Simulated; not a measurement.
# Mg3C2 (element-swapped structure): how the settings move a single-point run

Aim: see which settings change the result for Mg3C2 (element-swapped structure), by how much, and at what cost.

Computed with an electronic-structure code (reference: DFT r2SCAN, plane waves, PAW, scalar-relativistic, no spin polarisation, unless a step's input says otherwise).

## 1. The starting structure

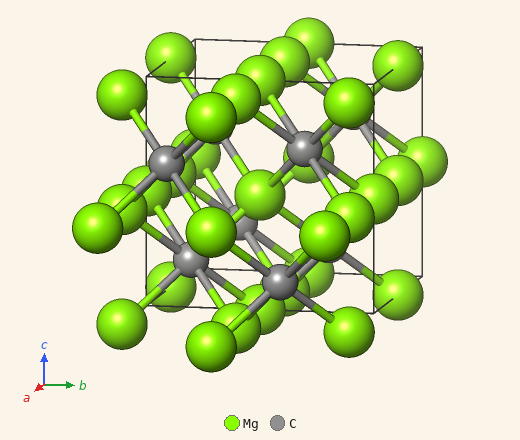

Start, viewed slightly off an axis; magnesium green, carbon grey. 2×1×1 cells are drawn. Atoms on the faces are drawn again on the opposite ones.

Structure file:

```xyz
10
Lattice="5.3135 0.0000 0.0000 0.0000 5.3135 0.0000 0.0000 0.0000 5.3135" Properties=species:S:1:pos:R:3 pbc="T T T"
Mg    0.0000    2.6568    2.6568
Mg    0.0000    2.6568    0.0000
Mg    2.6568    0.0000    2.6568
Mg    0.0000    0.0000    2.6568
Mg    2.6568    0.0000    0.0000
Mg    2.6568    2.6568    0.0000
C     1.3284    1.3284    1.3284
C     1.3284    3.9852    3.9852
C     3.9852    3.9852    1.3284
C     3.9852    1.3284    3.9852
```

## 2. Reference

Input file input.yaml:

```yaml
crystal:
  lattice:
    - [5.313547, 0.0, 0.0]
    - [0.0, 5.313547, 0.0]
    - [0.0, 0.0, 5.313547]
  atoms:
    - { symbol: Mg, position: [0.0, 0.5, 0.5] }
    - { symbol: Mg, position: [0.0, 0.5, 0.0] }
    - { symbol: Mg, position: [0.5, 0.0, 0.5] }
    - { symbol: Mg, position: [0.0, 0.0, 0.5] }
    - { symbol: Mg, position: [0.5, 0.0, 0.0] }
    - { symbol: Mg, position: [0.5, 0.5, 0.0] }
    - { symbol: C, position: [0.25, 0.25, 0.25] }
    - { symbol: C, position: [0.25, 0.75, 0.75] }
    - { symbol: C, position: [0.75, 0.75, 0.25] }
    - { symbol: C, position: [0.75, 0.25, 0.75] }
  symmetry: { tolerance: 0.0003 }
kpoints:
  mp_grid: { grid: [4, 4, 4], shift: [0, 0, 0] }
magnetization:
  spin_polarized: false
scf:
  occupations: { method: fermi_dirac }
hamiltonian:
  pseudopotentials: { kind: paw }
  xc: r2scan
basis:
  ecutwfc: 500
output:
  forces: true
  stress: true
  eigenvalues: true
```

Command:

```bash
dft run input.yaml --threads 1 --pin off --max-ram 2560MiB --backend cpu --events-out ev --progress --plain --runs-dir out
```

Output, shortened:

```text
Warning: RAYON_NUM_THREADS=1 ignored (pool sized by the plan → 1); use --threads N
[...]
Pseudopotentials: kind: paw
Pseudopotential: Mg, paw, valence charge 10, recommended cutoff 500 eV (meta_gga), Mg.paw
Pseudopotential: C, paw, valence charge 4, recommended cutoff 500 eV (meta_gga), C.paw
Functional definition: r2SCAN
[...]
Crystal: 10 atoms, lattice volume = 150.022 Å³
Basis set: ecut = 500 eV, 3791 PW (Γ), exchange–correlation on 160×160×160 points (64 copies of the dense FFT grid, shifted against one another)
Bands: 48, of which v1, the nominal top of the filled ones, is band 38 counted from 1 (37 counted from 0)
Symmetry: 48 space group operations
Space group: Pn-3m (ITA 224), of the structure as read, at distance tolerance 1.6e-3 Å
k-points: 10 of 64
[...]
SCF iter   1: F=—  HF=-12557.227133 eV  |F-HF|=—  |Δ(HF+E_count)|=         —  Δρ=9.52e-3  dr2=5.87e-2  dr2_τ=2.10e-1  ethr=1.77e-3  ⟨swp⟩=7.4  Hψ=1900  notcnv=0  defer=10
[...]
SCF iter   8: F=-12557.419565 eV  HF=-12557.419565 eV  |F-HF|=1.28e-9  |Δ(HF+E_count)|=   2.29e-8  Δρ=1.50e-6  dr2=6.00e-9  dr2_τ=3.98e-11  ethr=1.32e-10  ⟨swp⟩=10.5  Hψ=1910  notcnv=0
[...]
SCF converged after 8 iterations
Free energy (F): -12557.419565 eV
[...]
E sigma→0 (E₀):  -12557.366590 eV
Entropy (-TS):   -0.105949 eV (-10.595 meV/atom)
Fermi energy:    5.721012 eV
[...]
--- Forces (eV/Å), atoms counted from 1 ---
  atom   1  Mg     0.00000000    -0.00000000    -0.00000000
  atom   2  Mg    -0.00000000     0.00000000    -0.00000000
  atom   3  Mg     0.00000000     0.00000000     0.00000000
  atom   4  Mg    -0.00000000     0.00000000     0.00000000
  atom   5  Mg     0.00000000     0.00000000     0.00000000
  atom   6  Mg    -0.00000000    -0.00000000     0.00000000
  atom   7  C      0.00000000     0.00000000    -0.00000000
  atom   8  C      0.00000000    -0.00000000     0.00000000
[...]
--- Stress (GPa, compression-positive) ---
       -1.154788      -0.000000       0.000000
        0.000000      -1.154788       0.000000
        0.000000       0.000000      -1.154788
  P = ⅓ Tr σ = -1.1548 GPa (-11.548 kbar)
--- Band table (eV; the first three rows and the last of 10) ---
[...]
```

Wall time 11 s (1 thread of Arm Neoverse V1, shared host); peak memory 0.65 GiB.

## 3. Variant: occupations.method cold, occupations.width 0.005, ecutwfc 350 eV

Edit input.yaml of step 2 so:

```diff
@@ -22,3 +22,3 @@
 scf:
-  occupations: { method: fermi_dirac }
+  occupations: { method: cold, width: 0.005 }
 hamiltonian:
@@ -27,3 +27,3 @@
 basis:
-  ecutwfc: 500
+  ecutwfc: "350 eV"
 output:
@@ -32 +32,5 @@
   eigenvalues: true
+  write_density: true
+  write_potential: true
+  elf: true
+  volumetric_format: npy
```

Command:

```bash
dft run input.yaml --threads 1 --pin off --max-ram 2560MiB --backend cpu --events-out ev --progress --plain --runs-dir out
```

Output, shortened:

```text
Warning: basis.ecutwfc = 350 eV is below the records' recommended 500 eV, and the density's cutoff is lower with it unless basis.ecutrho_ratio is high enough to keep the records' density cutoff: compare with a run at a higher cutoff
Warning: RAYON_NUM_THREADS=1 ignored (pool sized by the plan → 1); use --threads N
[...]
[... 4 set-up lines as earlier in the session ...]
[...]
Crystal: 10 atoms, lattice volume = 150.022 Å³
Basis set: ecut = 350 eV, 2205 PW (Γ), exchange–correlation on 144×144×144 points (64 copies of the dense FFT grid, shifted against one another)
Bands: 48, of which v1, the nominal top of the filled ones, is band 38 counted from 1 (37 counted from 0)
[... 2 set-up lines as earlier in the session ...]
k-points: 10 of 64
[...]
SCF converged after 7 iterations
Stability not checked: this state was not tested for a lower state beside it, because cold or Methfessel-Paxton smearing, or corrected tetrahedra, fill the levels in a way that the test cannot read (fill_not_monotonic; see scf.lower_state_search)
Free energy (F): -12557.253280 eV
[...]
E sigma→0 (E₀):  -12557.253228 eV
Entropy (-TS):   -0.000157 eV (-0.016 meV/atom)
Fermi energy:    5.790997 eV
[...]
--- Forces (eV/Å), atoms counted from 1 ---
  atom   1  Mg     0.00000000     0.00000000    -0.00000000
  atom   2  Mg     0.00000000    -0.00000000     0.00000000
  atom   3  Mg     0.00000000    -0.00000000    -0.00000000
  atom   4  Mg     0.00000000    -0.00000000     0.00000000
  atom   5  Mg     0.00000000     0.00000000     0.00000000
  atom   6  Mg     0.00000000    -0.00000000    -0.00000000
  atom   7  C      0.00000000    -0.00000000    -0.00000000
  atom   8  C      0.00000000    -0.00000000     0.00000000
[...]
--- Stress (GPa, compression-positive) ---
       -1.248980       0.000000       0.000000
       -0.000000      -1.248980       0.000000
        0.000000       0.000000      -1.248980
  P = ⅓ Tr σ = -1.2490 GPa (-12.490 kbar)
--- Band table (eV; the first three rows and the last of 10) ---
[...]
```

Run time: 9 s. Hardware: 1 thread of Arm Neoverse V1, shared host; peak memory 0.53 GiB.

Changing the smearing and cutoff moves the energy by +11.3 meV/atom (σ→0 values). More than one kind of setting changed, and this run alone doesn't tell their shares apart. The log warns that the cutoff is under what these potentials recommend, so the shift holds truncation error. The variant is not converged in its settings.

## 4. Variant: symmetry.detect false, scf.algorithm direct_min, tolerance left out

Edit input.yaml of step 2 so:

```diff
@@ -16,3 +16,3 @@
     - { symbol: C, position: [0.75, 0.25, 0.75] }
-  symmetry: { tolerance: 0.0003 }
+  symmetry: { detect: false }
 kpoints:
@@ -23,2 +23,3 @@
   occupations: { method: fermi_dirac }
+  algorithm: direct_min
 hamiltonian:
```

Command:

```bash
dft run input.yaml --threads 1 --pin off --max-ram 2560MiB --backend cpu --events-out ev --progress --plain --runs-dir out
```

Output, shortened:

```text
Warning: RAYON_NUM_THREADS=1 ignored (pool sized by the plan → 1); use --threads N
[...]
[... 4 set-up lines as earlier in the session ...]
[...]
Crystal: 10 atoms, lattice volume = 150.022 Å³
Basis set: ecut = 500 eV, 3791 PW (Γ), exchange–correlation on 160×160×160 points (64 copies of the dense FFT grid, shifted against one another)
Bands: 48, of which v1, the nominal top of the filled ones, is band 38 counted from 1 (37 counted from 0)
Symmetry: 1 space group operations
k-points: 36 of 64 (time reversal used)
[...]
SCF iter   1: F=—  HF=-12557.226911 eV  |F-HF|=—  |Δ(HF+E_count)|=         —  Δρ=9.68e-3  dr2=6.07e-2  dr2_τ=2.09e-1  ethr=1.77e-3  ⟨swp⟩=11.8  Hψ=8235  notcnv=1
[...]
Free energy (F): -12557.419565 eV
[...]
E sigma→0 (E₀):  -12557.366589 eV
Entropy (-TS):   -0.105951 eV (-10.595 meV/atom)
Fermi energy:    5.720976 eV
[...]
--- Forces (eV/Å), atoms counted from 1 ---
  atom   1  Mg     0.00000390    -0.00000259     0.00000296
  atom   2  Mg     0.00000294    -0.00000387    -0.00000300
  atom   3  Mg    -0.00000268     0.00000377     0.00000293
  atom   4  Mg     0.00000271     0.00000252     0.00000429
  atom   5  Mg    -0.00000402     0.00000254    -0.00000289
  atom   6  Mg    -0.00000277    -0.00000259    -0.00000425
  atom   7  C      0.00000007    -0.00000015     0.00000008
  atom   8  C      0.00000014     0.00000012     0.00000002
[...]
--- Stress (GPa, compression-positive) ---
       -1.154840      -0.000009       0.000007
       -0.000009      -1.154839       0.000009
        0.000007       0.000009      -1.154840
  P = ⅓ Tr σ = -1.1548 GPa (-11.548 kbar)
--- Band table (eV; the first three rows and the last of 36) ---
[...]
```

It took 3.3 min on 1 thread of Arm Neoverse V1, shared host; peak memory 0.97 GiB.

The changed use of symmetry and solver doesn't alter the result here (within 0.5 meV/atom). Cost: 6 SCF cycles against 8, 3.3 min against 11 s.

## 5. A run with other settings

Edit input.yaml of step 2 so:

```diff
@@ -18,3 +18,3 @@
 kpoints:
-  mp_grid: { grid: [4, 4, 4], shift: [0, 0, 0] }
+  mp_grid: { grid: [1, 1, 1], shift: [0, 0, 0] }
 magnetization:
@@ -22,3 +22,3 @@
 scf:
-  occupations: { method: fermi_dirac }
+  occupations: { method: methfessel_paxton, width: 0.025 }
 hamiltonian:
@@ -32 +32,5 @@
   eigenvalues: true
+  write_density: true
+  write_potential: true
+  elf: true
+  volumetric_format: npy
```

Command:

```bash
dft run input.yaml --threads 1 --pin off --max-ram 2560MiB --backend cpu --events-out ev --progress --plain --runs-dir out
```

Output, shortened:

```text
Warning: RAYON_NUM_THREADS=1 ignored (pool sized by the plan → 1); use --threads N
[...]
[... 4 set-up lines as earlier in the session ...]
[...]
Crystal: 10 atoms, lattice volume = 150.022 Å³
Basis set: ecut = 500 eV, 3791 PW (Γ), exchange–correlation on 160×160×160 points (64 copies of the dense FFT grid, shifted against one another)
Bands: 48, of which v1, the nominal top of the filled ones, is band 38 counted from 1 (37 counted from 0)
[... 2 set-up lines as earlier in the session ...]
k-points: 1
[...]
Entropy (-TS):   -0.018668 eV (-1.867 meV/atom)
Fermi energy:    6.616195 eV
Step filling:    the computed levels leave a gap of 0.0000 eV = 0.0 smearing widths at the electron count; against every level under it full and every level over it empty, smearing changes F+E_penalty+E_count by -18.668 meV and its σ→0 estimate by -14.001 meV
[...]
--- Forces (eV/Å), atoms counted from 1 ---
  atom   1  Mg     0.00000000     0.00000000     0.00000000
  atom   2  Mg     0.00000000     0.00000000     0.00000000
  atom   3  Mg     0.00000000    -0.00000000    -0.00000000
  atom   4  Mg     0.00000000     0.00000000     0.00000000
  atom   5  Mg     0.00000000    -0.00000000    -0.00000000
  atom   6  Mg     0.00000000     0.00000000     0.00000000
  atom   7  C     -0.00000000     0.00000000    -0.00000000
  atom   8  C     -0.00000000     0.00000000     0.00000000
[...]
--- Stress (GPa, compression-positive) ---
        1.134047      -0.000000       0.000000
        0.000000       1.134047       0.000000
        0.000000       0.000000       1.134047
  P = ⅓ Tr σ = 1.1340 GPa (11.340 kbar)
--- Band table (eV) ---
[...]
```

It took 3.8 s on 1 thread of Arm Neoverse V1, shared host; peak memory 0.54 GiB.

## 6. Can this result be trusted?

The run converged and reported no error. Convergence says nothing about whether the input makes sense.

Look at the input: kpoints.mp_grid.grid is [1, 1, 1]. Band dispersion is ignored when only one k-point is used.

The way back: set kpoints.mp_grid.grid to [4, 4, 4].

Changing the k-point mesh and smearing moves the energy by +525.7 meV/atom (σ→0 values), and the pressure goes from -1.2 to 1.1 GPa. More than one kind of setting changed, and this run alone doesn't tell their shares apart.

## 7. Variant: ecutrho_ratio 12, xc_grid 4

Edit input.yaml of step 2 so:

```diff
@@ -28,2 +28,4 @@
   ecutwfc: 500
+  ecutrho_ratio: 12
+  xc_grid: 4
 output:
@@ -32 +34,5 @@
   eigenvalues: true
+  write_density: true
+  write_potential: true
+  elf: true
+  volumetric_format: npy
```

Command:

```bash
dft run input.yaml --threads 1 --pin off --max-ram 2560MiB --backend cpu --events-out ev --progress --plain --runs-dir out
```

Output, shortened:

```text
Warning: RAYON_NUM_THREADS=1 ignored (pool sized by the plan → 1); use --threads N
[...]
[... 4 set-up lines as earlier in the session ...]
[...]
Crystal: 10 atoms, lattice volume = 150.022 Å³
Basis set: ecut = 500 eV, 3791 PW (Γ), exchange–correlation on 288×288×288 points (64 copies of the dense FFT grid, shifted against one another)
Bands: 48, of which v1, the nominal top of the filled ones, is band 38 counted from 1 (37 counted from 0)
[... 2 set-up lines as earlier in the session ...]
k-points: 10 of 64
[...]
SCF converged after 8 iterations
Free energy (F): -12557.419896 eV
[...]
E sigma→0 (E₀):  -12557.366922 eV
Entropy (-TS):   -0.105949 eV (-10.595 meV/atom)
Fermi energy:    5.721009 eV
[...]
--- Forces (eV/Å), atoms counted from 1 ---
  atom   1  Mg    -0.00000000    -0.00000000     0.00000000
  atom   2  Mg     0.00000000     0.00000000    -0.00000000
  atom   3  Mg     0.00000000    -0.00000000     0.00000000
  atom   4  Mg    -0.00000000    -0.00000000    -0.00000000
  atom   5  Mg    -0.00000000    -0.00000000    -0.00000000
  atom   6  Mg     0.00000000    -0.00000000     0.00000000
  atom   7  C      0.00000000    -0.00000000    -0.00000000
  atom   8  C      0.00000000    -0.00000000     0.00000000
[...]
--- Stress (GPa, compression-positive) ---
       -1.154745      -0.000000       0.000000
        0.000000      -1.154745       0.000000
        0.000000       0.000000      -1.154745
  P = ⅓ Tr σ = -1.1547 GPa (-11.547 kbar)
--- Band table (eV; the first three rows and the last of 10) ---
[...]
```

Run time: 23 s. Hardware: 1 thread of Arm Neoverse V1, shared host; peak memory 2.1 GiB.

Changing the numerical grids leaves the energy as it was (0.0 meV/atom).

## 8. Side by side

```csv
run,ending,energy change,pressure (GPa),gap (eV),force (eV/Å),cycles,time
reference,converged,0,-1.2,0.00,0.00,8,11 s
"1: occupations.method cold, occupations.width 0.005, ecutwfc 350 eV",converged,+11.3 meV/atom (σ→0),-1.2,0.00,0.00,7,9 s
"2: symmetry.detect false, scf.algorithm direct_min, tolerance left out",converged,0.0 meV/atom,-1.2,0.00,0.00,6,3.3 min
"3: mp_grid.grid [1, 1, 1], occupations.method methfessel_paxton, occupations.width 0.025",converged,+525.7 meV/atom (σ→0),1.1,0.00,0.00,8,3.8 s
"4: ecutrho_ratio 12, xc_grid 4",converged,0.0 meV/atom,-1.2,0.00,0.00,8,23 s
```

Times don't compare one to one where runs were asked for different outputs or read a saved state (see the inputs); cycles may leave out searches for a lower state.

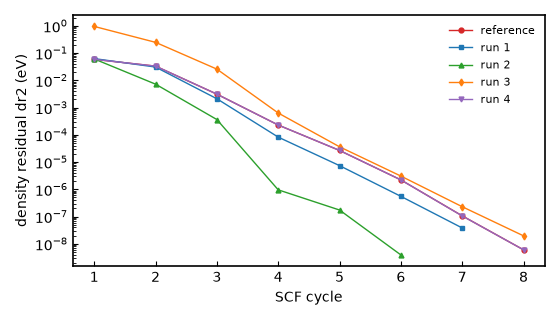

Residual by cycle in the longest SCF loop of each run; runs are numbered as in the table.

**Reading.** Run 1 ran under the cutoff that the potentials recommend, as the log warns, so basis error is mixed into its values.

The reference has limits of its own: the structure is made up and not relaxed.
